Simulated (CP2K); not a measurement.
# C3H6O (SMILES C=CCO): GFN2-xTB

What is the energy difference between two shapes of C3H6O at GFN2-xTB? 

The results are computed with CP2K 2026.2.

3 further runs of the same task are left out: 1 that didn't finish, 2 set aside as unsound or not needed.

## Step 1: The molecule

The species is C3H6O (10 atoms), meant as a singlet with charge 0. SMILES: `C=CCO`. Geometry: relaxed at GFN2-xTB. This is one conformer, not always the lowest.

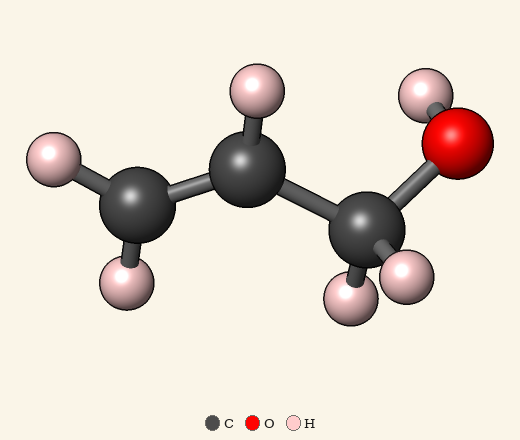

The structure, seen from a chosen angle (carbon dark grey, oxygen red, hydrogen pink).

## Step 2: Energy and forces at GFN2-xTB

Input file gas.inp:

```
&GLOBAL
    PROJECT gas
    RUN_TYPE ENERGY_FORCE
    PRINT_LEVEL MEDIUM
&END

&FORCE_EVAL
    METHOD QUICKSTEP
    &DFT
        &QS
            METHOD XTB
            EPS_DEFAULT 1.0E-10
            &XTB
                GFN_TYPE TBLITE
                &TBLITE
                    METHOD GFN2
                &END
                CHECK_ATOMIC_CHARGES F
            &END
        &END
        &POISSON
            PERIODIC NONE
            POISSON_SOLVER ANALYTIC
        &END
        &SCF
            SCF_GUESS ATOMIC
            EPS_SCF 1.0E-07
            MAX_SCF 150
            ADDED_MOS 8
            &DIAGONALIZATION
                ALGORITHM STANDARD
            &END
            &MIXING
                METHOD DIRECT_P_MIXING
                ALPHA 0.4
            &END
            &SMEAR ON
                METHOD FERMI_DIRAC
                ELECTRONIC_TEMPERATURE [K] 300
            &END
        &END
        &PRINT
            &MOMENTS
                PERIODIC F
                REFERENCE COM
                MAX_MOMENT 1
            &END
            &MO ON
                ENERGIES T
                OCCUPATION_NUMBERS T
                NDIGITS 6
                &EACH
                    QS_SCF 0
                &END
                ADD_LAST NUMERIC
            &END
            &HIRSHFELD OFF
            &END
        &END
    &END
    &SUBSYS
        &CELL
            ABC 13.3 13.4 12.9
            PERIODIC NONE
        &END
        &COORD
            SCALED T
            C    0.44005414   0.55062575   0.58466860
            C    0.53211128   0.51882052   0.56572597
            C    0.55730150   0.41580336   0.52828023
            O    0.62447143   0.41644440   0.44349186
            H    0.37552857   0.50283843   0.57485000
            H    0.42518195   0.62514515   0.61180426
            H    0.59636992   0.56745261   0.57547171
            H    0.48817970   0.37486007   0.50874612
            H    0.59675038   0.37485485   0.58948333
            H    0.59507444   0.45500933   0.38819574
        &END
    &END
    &PRINT
        &FORCES ON
        &END
    &END
&END
```

The run is started by

```
$ OMP_NUM_THREADS=1 cp2k.psmp gas.inp > gas.out
```

Output:

```text
CP2K| version string:                                       CP2K version 2026.2
[...]
 GLOBAL| Method name                                                        CP2K
[...]
 GLOBAL| Run type                                                   ENERGY_FORCE
[...]
                             - Atoms:                                         10
[...]
                             - Spherical basis functions:                     22
[...]
 Number of electrons:                                                         24
[...]
  *** SCF run converged in    13 steps ***
[...]
  Fermi energy:                                                -0.24907783602206
[...]
 TB_DIPOLE| Moment [Debye]         -1.09946147       0.65870810       0.06149234
 TB_DIPOLE| Derivative [a.u.]       0.00000000       0.00000000       0.00000000
[...]
 ENERGY| Total FORCE_EVAL ( QS ) energy [hartree]            -13.497806158013027
 FORCES| Atomic forces [hartree/bohr]
 FORCES|   Atom     x               y               z               |f|
 FORCES|      1 -1.12010935E-05 -6.33999470E-05 -7.68088633E-05   1.00222848E-04
 FORCES|      2  4.13876064E-05  1.02801625E-04  1.09282945E-05   1.11357693E-04
 FORCES|      3 -6.13503067E-05 -8.51082874E-05  6.48520599E-05   1.23341276E-04
 FORCES|      4 -6.77532743E-05  9.96251434E-05 -1.61631750E-04   2.01594886E-04
 FORCES|      5  4.43773785E-05 -1.01095873E-05  3.13604084E-05   5.52723321E-05
 FORCES|      6  7.83454760E-06  4.04276832E-05  2.36842435E-05   4.75049586E-05
 FORCES|      7 -5.90927771E-05 -5.45074718E-05 -1.60905983E-05   8.19873657E-05
 FORCES|      8  7.04011935E-05  4.86909039E-05 -2.53946660E-05   8.92861761E-05
 FORCES|      9 -2.27290685E-05  1.92110121E-07  8.09518516E-06   2.41283958E-05
 FORCES|     10  5.81257941E-05 -7.86121722E-05  1.41005686E-04   1.71584046E-04
 FORCES| Sum     2.28963170E-16 -8.67361738E-17 -6.06882166E-17
 FORCES| Total atomic force                                       2.52250583E-16
[...]
```

It took 1 s on 1 thread of Intel Xeon Platinum 8488C (Sapphire Rapids), shared host; peak memory 0.19 GiB.

## Step 3: The distorted shape at the same level

Input file job.inp:

```
&GLOBAL
  PROJECT job
  RUN_TYPE ENERGY_FORCE
  PRINT_LEVEL MEDIUM
&END GLOBAL
&FORCE_EVAL
  METHOD Quickstep
  &DFT
    &QS
      METHOD XTB
      EPS_DEFAULT 1.0E-10
      &XTB
        GFN_TYPE TBLITE
        &TBLITE
          METHOD GFN2
        &END TBLITE
        CHECK_ATOMIC_CHARGES F
      &END XTB
    &END QS
    &POISSON
      PERIODIC NONE
      POISSON_SOLVER ANALYTIC
    &END POISSON
    &SCF
      SCF_GUESS ATOMIC
      EPS_SCF 1.0E-07
      MAX_SCF 150
      ADDED_MOS 8
      &DIAGONALIZATION
        ALGORITHM STANDARD
      &END DIAGONALIZATION
      &MIXING
        METHOD DIRECT_P_MIXING
        ALPHA 0.4
      &END MIXING
      &SMEAR ON
        METHOD FERMI_DIRAC
        ELECTRONIC_TEMPERATURE [K] 300
      &END SMEAR
    &END SCF
    &PRINT
      &MOMENTS
        PERIODIC F
        REFERENCE COM
        MAX_MOMENT 1
      &END MOMENTS
      &MO ON
        ENERGIES T
        OCCUPATION_NUMBERS T
        NDIGITS 6
        &EACH
          QS_SCF 0
        &END EACH
        ADD_LAST NUMERIC
      &END MO
      &HIRSHFELD OFF
      &END HIRSHFELD
    &END PRINT
  &END DFT
  &SUBSYS
    &CELL
      ABC 13.4 13.4 12.9
      PERIODIC NONE
    &END CELL
    &COORD
      SCALED T
      C    0.43850078   0.55173198   0.58239054
      C    0.53173593   0.51928757   0.56519605
      C    0.55531243   0.41770847   0.52804147
      O    0.62569049   0.41566101   0.44471302
      H    0.37430951   0.50326369   0.57431248
      H    0.42588220   0.62620332   0.61083667
      H    0.59595489   0.56433765   0.57263876
      H    0.48867989   0.37581414   0.50906008
      H    0.59789675   0.37379668   0.58846295
      H    0.59362683   0.45399586   0.38916333
    &END COORD
  &END SUBSYS
  &PRINT
    &FORCES ON
    &END FORCES
  &END PRINT
&END FORCE_EVAL
```

The run is started by

```
$ OMP_NUM_THREADS=1 cp2k.psmp -i job.inp -o job.out
```

Output:

```text
CP2K| version string:                                       CP2K version 2026.2
[...]
 GLOBAL| Method name                                                        CP2K
[...]
 GLOBAL| Run type                                                   ENERGY_FORCE
[...]
                             - Atoms:                                         10
[...]
                             - Spherical basis functions:                     22
[...]
 Number of electrons:                                                         24
[...]
  *** SCF run converged in    14 steps ***
[...]
  Fermi energy:                                                -0.25725154112561
[...]
 TB_DIPOLE| Moment [Debye]         -1.23180828       0.72516975       0.10204908
 TB_DIPOLE| Derivative [a.u.]       0.00000000       0.00000000       0.00000000
[...]
 ENERGY| Total FORCE_EVAL ( QS ) energy [hartree]            -13.493981551616887
 FORCES| Atomic forces [hartree/bohr]
 FORCES|   Atom     x               y               z               |f|
 FORCES|      1  2.31318035E-02 -6.75559761E-03  2.66434610E-04   2.40995730E-02
 FORCES|      2 -3.49691133E-02  6.65463437E-04  2.71148676E-05   3.49754551E-02
 FORCES|      3  2.92975097E-02 -2.42274894E-02  9.59537042E-03   3.92095199E-02
 FORCES|      4 -2.12245991E-02  1.40346641E-02 -7.92943785E-03   2.66520428E-02
 FORCES|      5  3.79345596E-03  2.90000680E-03 -6.20123140E-04   4.81507012E-03
 FORCES|      6 -2.10447897E-03 -4.25471883E-04 -1.14544391E-03   2.43349539E-03
 FORCES|      7  1.07378123E-02  1.46198370E-02  4.01874406E-03   1.85793043E-02
 FORCES|      8 -6.98431726E-03 -3.78797792E-03 -3.84673228E-03   8.82761653E-03
 FORCES|      9 -1.26414687E-02  1.06234793E-02 -5.94750866E-03   1.75510085E-02
 FORCES|     10  1.09633957E-02 -7.64691378E-03  5.58158187E-03   1.44853510E-02
 FORCES| Sum     4.33680869E-17 -5.55111512E-17 -1.38777878E-17
 FORCES| Total atomic force                                       7.17974364E-17
[...]
```

Wall time 1.1 s (1 thread of Intel Xeon Platinum 8488C (Sapphire Rapids), shared host); peak memory 0.19 GiB.

## Step 4: Results

Level: GFN2-xTB.

```
                                                  quantity         value
                                 first shape: total energy  -13.49781 Eh
    first shape: dipole moment (from atomic charges alone)        1.28 D
                                  first shape: HOMO energy     -11.12 eV
                                  first shape: LUMO energy      -5.88 eV
                                first shape: HOMO–LUMO gap       5.24 eV
                     first shape: largest force on an atom    0.010 eV/Å
                             distorted shape: total energy  -13.49398 Eh
distorted shape: dipole moment (from atomic charges alone)        1.43 D
                              distorted shape: HOMO energy     -11.11 eV
                              distorted shape: LUMO energy      -6.10 eV
                            distorted shape: HOMO–LUMO gap       5.01 eV
                 distorted shape: largest force on an atom    2.016 eV/Å
                    energy change with the atoms displaced      0.104 eV
```

With the atoms displaced the energy rises by 0.10 eV (2.4 kcal/mol). The dipole (first shape) comes from point charges on the atoms alone, without atomic dipoles, so it is partial. The dipole (distorted shape) comes from point charges on the atoms alone, without atomic dipoles, so it is partial.
